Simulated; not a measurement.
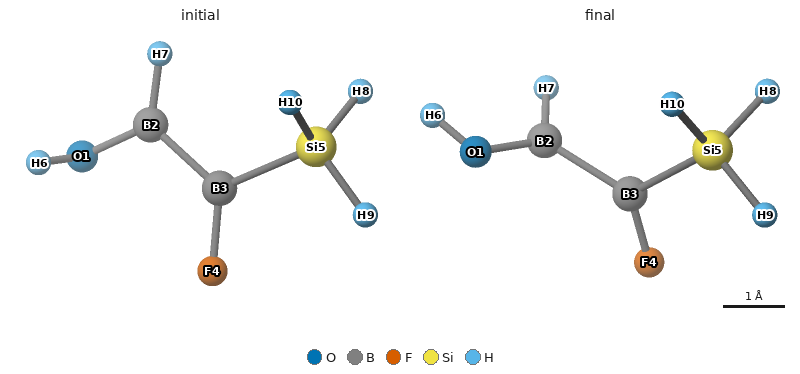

The structure of B$_{2}$SiH$_{5}$OF (coarse preliminary run) before (left) and after (right) a relaxation, at one scale.

A ball-and-stick model, seen at a tilt.

The start comes from a force field.

Method: RKS PBE-D4/def2-SVP. Set-up: force threshold 0.03 eV/Å; at most 200 steps.

Question: Describe what moved and what it gained.

Answer: The atom that moves furthest after the best rigid fit is H7 (1.31 Å). By element the largest moves are H 1.31 Å, O 1.25 Å, F 1.03 Å, B 0.34 Å, Si 0.18 Å. Some distances before and after: B3–Si5 1.975 → 2.061 Å, B2–B3 1.642 → 1.713 Å, Si5–H9 1.460 → 1.508 Å, Si5–H8 1.468 → 1.513 Å. Bond angles that change, for instance: H8–Si5–H9 112.6° → 107.7°, B3–Si5–H9 108.9° → 113.4°, B2–O1–H6 108.5° → 112.5°. Among other motions, groups turn about B2–B3 by about 90°, O1–B2 by about 85°, B3–Si5 by about 25°. Over 18 accepted moves (19 points after the start) the energy falls by 1.234 eV. Largest force component: 2.7 eV/Å at the start, 0.019 eV/Å at the end. The line search rejected the trial step at point 5 of the run, counted from 0.

Timing: the run behind this (10 atoms in its input) needed 18 s (wall time) on 4 threads of Arm Neoverse V2. Command: `dft run in.yaml --threads 4 --pin off --events-out ev --progress --plain --max-ram 10444MiB`. The host was shared, so the time is rough. The program was a development build.
